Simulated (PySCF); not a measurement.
# Atomic calculation for Pd

Pd, configuration 1s2 2s2 2p6 3s2 3p6 3d10 4s2 4p6 4d9 5s1, multiplicity 3. Computed at this level: unrestricted CAM-B3LYP, x2c-QZVPPall, spin-free X2C-1e, Gaussian nucleus (PySCF).

## Input file
```python
from pyscf import gto, scf, dft, mp, cc
import basis_set_exchange as bse
mol = gto.M(atom="Pd 0 0 0", charge=0, spin=2, symmetry="D2h",
            basis=gto.basis.parse(bse.get_basis("x2c-QZVPPall", elements=["Pd"], fmt="nwchem")),
            nucmod="G")
mf = dft.UKS(mol, xc="CAMB3LYP").sfx2c1e()
mf.irrep_nelec = {'Ag': (9, 7), 'B1g': (2, 2), 'B2g': (2, 2), 'B3g': (2, 2), 'B1u': (3, 3), 'B2u': (3, 3), 'B3u': (3, 3)}
mf.kernel()
```

The script is an equivalent of what the driver set up; the driver started from orbitals of its own, so the log can be shorter than this script's would be, and it computed the properties (radii, ⟨L²⟩, response) afterwards. It held the occupations shell by shell, which the script's counts by irreducible representation don't always enforce.

## Output (extracts)
```
damping factor = 0
level_shift factor = 0
DIIS = <class 'pyscf.scf.diis.CDIIS'>
diis_start_cycle = 1
diis_space = 10
diis_damp = 0
SCF conv_tol = 1e-09
SCF conv_tol_grad = None
number electrons alpha = 24  beta = 22
XC functionals = CAMB3LYP
    T. Yanai, D. P. Tew, and N. C. Handy.,  Chem. Phys. Lett. 393, 51 (2004)
cycle= 1 E= -5045.58151554489  delta_E= -0.0241  |g|= 0.0537  |ddm|= 0.23
cycle= 2 E= -5045.58175048014  delta_E= -0.000235  |g|= 0.0579  |ddm|= 0.101
cycle= 3 E= -5045.58234201574  delta_E= -0.000592  |g|= 0.00791  |ddm|= 0.0253
cycle= 4 E= -5045.58236837776  delta_E= -2.64e-05  |g|= 0.00133  |ddm|= 0.0175
cycle= 5 E= -5045.58237240088  delta_E= -4.02e-06  |g|= 0.000351  |ddm|= 0.00902
cycle= 6 E= -5045.5823730517  delta_E= -6.51e-07  |g|= 0.000214  |ddm|= 0.00216
cycle= 7 E= -5045.58237338276  delta_E= -3.31e-07  |g|= 8.81e-05  |ddm|= 0.00141
cycle= 8 E= -5045.5823734293  delta_E= -4.65e-08  |g|= 1.53e-05  |ddm|= 0.000696
cycle= 9 E= -5045.58237342969  delta_E= -3.92e-10  |g|= 1.91e-06  |ddm|= 0.000102
converged SCF energy = -5045.58237342969  <S^2> = 2.0006129  2S+1 = 3.0004086
```

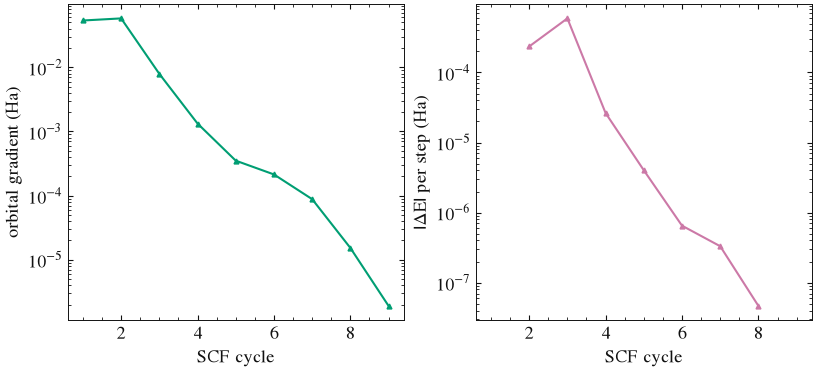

Fig. 1: Convergence: orbital gradient and change of the energy from step to step (the smallest changes aren't drawn) against the SCF cycle. The residual falls almost steadily, with no more than small rises or pauses. It goes from 0.054 to 1.9×10⁻⁶ in 9 steps.

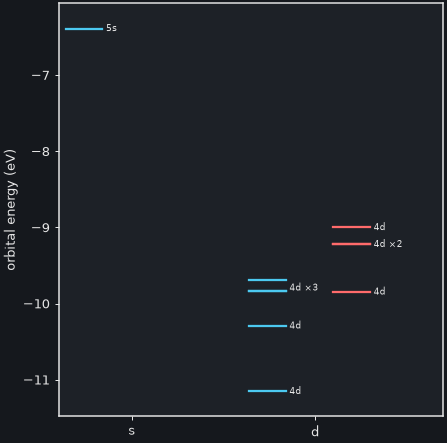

Fig. 2: Orbital energies of the mean field, from the top down to −11.1 eV, by angular momentum, α spin at the left of each column and β at the right; ×n counts the orbitals under one label. The highest filled orbital is 5s α at −6.39 eV, the lowest empty one d β at −2.36 eV.

## Key numbers

```tsv
quantity	value
outcome	converged
total energy	−5045.5824 hartree
⟨S²⟩	2.001
⟨L²⟩	6.02
SCF iterations	9
hardware	1 CPU thread, shared host
CPU time	9.8 s (integrals apart)
```

## Remarks

This is not the ground configuration of the species.
